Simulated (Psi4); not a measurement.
**H2S3 at CCSD(T)/DZ (Cholesky decomposition, Cholesky for correlation, Cartesian functions)**

What is the energy change on altering one bond length of H2S3 at CCSD(T)/DZ (Cholesky decomposition, Cholesky for correlation, Cartesian functions)? 

Program for the calculation: Psi4 1.11.

1 further run of the same task is left out (set aside as unsound or not needed).

## (1) The system as given

The species is H2S3 (5 atoms), meant as a singlet with charge 0. Geometry: relaxed at GFN2-xTB.

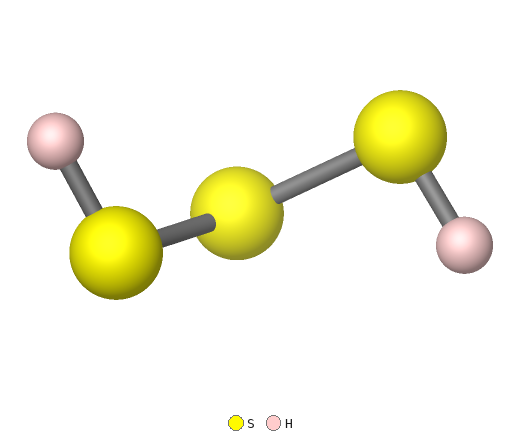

Viewed from a chosen angle; sulfur yellow, hydrogen pink.

## (2) A single-point energy at CCSD(T)/DZ (Cholesky decomposition, Cholesky for correlation, Cartesian functions)

Contents of job.py:

```python
import psi4

psi4.set_memory('1600 MB')
psi4.set_num_threads(1)
psi4.core.set_output_file('output.dat', False)

molecule = psi4.geometry("""
0 1
S
S 1 2.050557
S 2 2.050696 1 108.15041
H 1 1.338139 2 98.20327 3 89.50641
H 3 1.338817 2 98.22719 1 89.85534
units angstrom
symmetry c1
""")

psi4.set_options({
    'scf_type': 'cd',
    'freeze_core': True,
    'cc_type': 'cd',
})

energy_value = psi4.energy("ccsd(t)/DZ", molecule=molecule)
print(f'total energy {energy_value:.8f} hartree = {energy_value * 27.211386:.5f} eV')
for k, v in sorted(psi4.core.scalar_variables().items()):
    print(f'{k:45s} {v:18.10f}')
```

Started as:

```
python job.py
```

output.dat:

```text
[...]
  Running in c1 symmetry.
[...]
  Nuclear repulsion =  196.741878877336632
[...]
  Multiplicity = 1
[...]
  Nalpha       = 25
  Nbeta        = 25
[...]
    Number of basis functions: 58
[...]
   @RHF iter   1: -1193.49302291120898   -1.33722e-01   5.01240e-03 ADIIS/DIIS
[...]
   @RHF iter  11: -1193.53588831181128   -4.54747e-12   4.18377e-09 DIIS
[...]
    Orbital Energies [Eh]
    ---------------------
    Doubly Occupied:
       1A    -92.030467     2A    -92.010737     3A    -92.010700
       4A     -9.037868     5A     -9.017912     6A     -9.017881
       7A     -6.717223     8A     -6.713674     9A     -6.711059
      10A     -6.697474    11A     -6.697449    12A     -6.694855
      13A     -6.694833    14A     -6.692081    15A     -6.692055
      16A     -1.137538    17A     -1.019652    18A     -0.860100
      19A     -0.618037    20A     -0.562496    21A     -0.524304
      22A     -0.503024    23A     -0.405546    24A     -0.392117
      25A     -0.391671
[...]
  @RHF Final Energy: -1193.53588831181128
   => Energetics <=
    Nuclear Repulsion Energy =            196.7418788773366316
    One-Electron Energy =               -2040.8540305176888978
    Two-Electron Energy =                 650.5762633285410175
    Total Energy =                      -1193.5358883118112772
[...]
 Multipole Moments:
 ------------------------------------------------------------------------------------
     Multipole            Electronic (a.u.)      Nuclear  (a.u.)        Total (a.u.)
 ------------------------------------------------------------------------------------
 L = 1.  Multiply by 2.5417464519 to convert [e a0] to [Debye]
 Dipole X            :         -0.0001576            0.0005835            0.0004260
 Dipole Y            :          0.5436462           -0.7743014           -0.2306553
 Dipole Z            :          0.3908680           -0.5550129           -0.1641449
 Magnitude           :                                                    0.2830999
[...]
      * MP2 total energy:                 -1193.708461994177
[...]
      * CCSD total energy:                -1193.737241791841
[...]
      * CCSD(T) total energy               -1193.741589535679
[...]
```

The script printed:

```text
total energy -1193.74158954 hartree = -32483.36318 eV
(T) CORRECTION ENERGY                              -0.0043477438
CC D1 DIAGNOSTIC                                    0.0362370908
CC T1 DIAGNOSTIC                                    0.0120919666
CCSD CORRELATION ENERGY                            -0.2013534800
CCSD DOUBLES ENERGY                                -0.2013534800
CCSD ITERATIONS                                    15.0000000000
CCSD OPPOSITE-SPIN CORRELATION ENERGY              -0.1690973889
CCSD SAME-SPIN CORRELATION ENERGY                  -0.0322560911
CCSD SINGLES ENERGY                                 0.0000000000
CCSD TOTAL ENERGY                               -1193.7372417918
CCSD(T) CORRELATION ENERGY                         -0.2057012239
CCSD(T) TOTAL ENERGY                            -1193.7415895357
CURRENT CORRELATION ENERGY                         -0.2057012239
CURRENT ENERGY                                  -1193.7415895357
CURRENT REFERENCE ENERGY                        -1193.5358883118
DD SOLVATION ENERGY                                 0.0000000000
HF KINETIC ENERGY                                1194.0275161898
HF POTENTIAL ENERGY                             -2387.5634045016
HF TOTAL ENERGY                                 -1193.5358883118
HF VIRIAL RATIO                                     1.9995882608
MP2 CORRELATION ENERGY                             -0.1725736824
MP2 DOUBLES ENERGY                                 -0.1725736824
MP2 OPPOSITE-SPIN CORRELATION ENERGY               -0.1378196050
MP2 SAME-SPIN CORRELATION ENERGY                   -0.0347540774
MP2 SINGLES ENERGY                                  0.0000000000
MP2 TOTAL ENERGY                                -1193.7084619942
NAUX (CC)                                         236.0000000000
NAUX (SCF)                                        236.0000000000
NUCLEAR REPULSION ENERGY                          196.7418788773
ONE-ELECTRON ENERGY                             -2040.8540305177
PCM POLARIZATION ENERGY                             0.0000000000
PE ENERGY                                           0.0000000000
SCF ITERATION ENERGY                            -1193.5358883118
SCF ITERATIONS                                     11.0000000000
SCF TOTAL ENERGY                                -1193.5358883118
TWO-ELECTRON ENERGY                               650.5762633285
```

Run time: 4.8 s. Hardware: 1 thread of Intel Xeon Platinum 8259CL at 2.50GHz (Skylake/Cascade Lake), shared host; peak memory 0.2 GiB.

## (3) The distorted shape, same level

Contents of job.json:

```json
{
  "schema_name": "qcschema_input",
  "schema_version": 1,
  "molecule": {
    "schema_name": "qcschema_molecule",
    "schema_version": 2,
    "symbols": ["S", "S", "S", "H", "H"],
    "geometry": [1.41159518, 0.17821062, 2.8679334, 0.56855056, 1.7177327, -0.58673162, -1.07244981, -1.03410538, -2.76666298, 3.50536637, -0.57260591, 2.38662961, -3.48230415, -0.62299546, -2.11514211],
    "molecular_charge": 0,
    "molecular_multiplicity": 1,
    "fix_symmetry": "c1"
  },
  "driver": "energy",
  "model": {
    "method": "ccsd(t)",
    "basis": "DZ"
  },
  "keywords": {
    "scf_type": "cd",
    "freeze_core": true,
    "cc_type": "cd"
  }
}
```

Started as:

```
psi4 --qcschema job.json -n 1 --memory 1600MB
```

stdout:

```text
[...]
  Running in c1 symmetry.
[...]
  Nuclear repulsion =  197.589819635015999
[...]
  Multiplicity = 1
[...]
  Nalpha       = 25
  Nbeta        = 25
[...]
    Number of basis functions: 58
[...]
   @RHF iter   1: -1193.47949562671920   -2.10427e-02   5.06650e-03 ADIIS/DIIS
[...]
   @RHF iter  11: -1193.52245389960854   -2.72848e-12   4.47872e-09 DIIS
[...]
    Orbital Energies [Eh]
    ---------------------
    Doubly Occupied:
       1A    -92.030316     2A    -92.010718     3A    -92.000663
       4A     -9.037709     5A     -9.017891     6A     -9.012125
       7A     -6.717070     8A     -6.713527     9A     -6.710918
      10A     -6.697461    11A     -6.694839    12A     -6.692067
      13A     -6.691933    14A     -6.689295    15A     -6.685911
      16A     -1.142441    17A     -1.032371    18A     -0.871531
      19A     -0.628630    20A     -0.568499    21A     -0.524499
      22A     -0.503432    23A     -0.406638    24A     -0.392684
      25A     -0.391861
[...]
  @RHF Final Energy: -1193.52245389960854
   => Energetics <=
    Nuclear Repulsion Energy =            197.5898196350159992
    One-Electron Energy =               -2042.4944940754839990
    Two-Electron Energy =                 651.3822205408592936
    Total Energy =                      -1193.5224538996085357
[...]
 Multipole Moments:
 ------------------------------------------------------------------------------------
     Multipole            Electronic (a.u.)      Nuclear  (a.u.)        Total (a.u.)
 ------------------------------------------------------------------------------------
 L = 1.  Multiply by 2.5417464519 to convert [e a0] to [Debye]
 Dipole X            :          0.2532894           -0.2825627           -0.0292732
 Dipole Y            :          0.5850074           -0.8593167           -0.2743093
 Dipole Z            :         -0.2146659            0.2889025            0.0742366
 Magnitude           :                                                    0.2856809
[...]
      * MP2 total energy:                 -1193.692628351951
[...]
      * CCSD total energy:                -1193.720643308452
[...]
      * CCSD(T) total energy               -1193.724870804020
[...]
```

The result, in JSON:

```text
{
 "driver": "energy",
 "model": {
  "method": "ccsd(t)",
  "basis": "DZ"
 },
 "success": true,
 "return_result": -1193.7248708040202,
 "properties": {
  "calcinfo_nbasis": 58,
  "calcinfo_nmo": 58,
  "calcinfo_nalpha": 25,
  "calcinfo_nbeta": 25,
  "calcinfo_natom": 5,
  "nuclear_repulsion_energy": 197.589819635016,
  "return_energy": -1193.7248708040202,
  "scf_one_electron_energy": -2042.494494075484,
  "scf_two_electron_energy": 651.3822205408593,
  "scf_dipole_moment": [-0.02927321159179397, -0.2743093107410939, 0.07423660460595549],
  "scf_total_energy": -1193.5224538996085,
  "scf_iterations": 11,
  "mp2_same_spin_correlation_energy": -0.034343262144054906,
  "mp2_opposite_spin_correlation_energy": -0.13583119019889006,
  "mp2_singles_energy": 0.0,
  "mp2_doubles_energy": -0.17017445234294498,
  "mp2_correlation_energy": -0.17017445234294498,
  "mp2_total_energy": -1193.6926283519515,
  "ccsd_same_spin_correlation_energy": -0.03205540255733128,
  "ccsd_opposite_spin_correlation_energy": -0.16613400628602187,
  "ccsd_singles_energy": 0.0,
  "ccsd_doubles_energy": -0.19818940884335315,
  "ccsd_correlation_energy": -0.19818940884335315,
  "ccsd_total_energy": -1193.7206433084518,
  "ccsd_iterations": 15,
  "ccsd_prt_pr_correlation_energy": -0.2024169044116877,
  "ccsd_prt_pr_total_energy": -1193.7248708040202
 }
}
```

It took 4.8 s on 1 thread of Intel Xeon Platinum 8259CL at 2.50GHz (Skylake/Cascade Lake), shared host; peak memory 0.2 GiB.

## (4) Summary of results

Level: CCSD(T)/DZ (Cholesky decomposition, Cholesky for correlation, Cartesian functions), 15 core orbitals frozen.

| quantity | value |
| --- | --- |
| first shape: total energy | -1193.74159 Eh |
| first shape: HOMO energy (Hartree–Fock orbitals) | -10.66 eV |
| first shape: LUMO energy (Hartree–Fock orbitals) | 1.86 eV |
| first shape: HOMO–LUMO gap (Hartree–Fock orbitals) | 12.52 eV |
| first shape: correlation energy (15 core orbitals frozen) | -205.7 mEh |
| first shape: (T) correction | -4.35 mEh |
| first shape: T1 diagnostic | 0.012 |
| distorted shape: total energy | -1193.72487 Eh |
| distorted shape: HOMO energy (Hartree–Fock orbitals) | -10.66 eV |
| distorted shape: LUMO energy (Hartree–Fock orbitals) | 1.87 eV |
| distorted shape: HOMO–LUMO gap (Hartree–Fock orbitals) | 12.53 eV |
| distorted shape: correlation energy (15 core orbitals frozen) | -202.4 mEh |
| distorted shape: (T) correction | -4.23 mEh |
| distorted shape: T1 diagnostic | 0.012 |
| energy change with the S1–H4 bond shortened from 1.338 to 1.204 Å | 0.455 eV |

What this shows: With the S1–H4 bond shortened from 1.338 to 1.204 Å the energy rises by 0.45 eV (43.9 kJ/mol). The first shape isn't relaxed at this level, so the change isn't measured from a minimum. The triples (first shape) make up 2.1 % of the correlation energy. The triples (distorted shape) make up 2.1 % of the correlation energy.
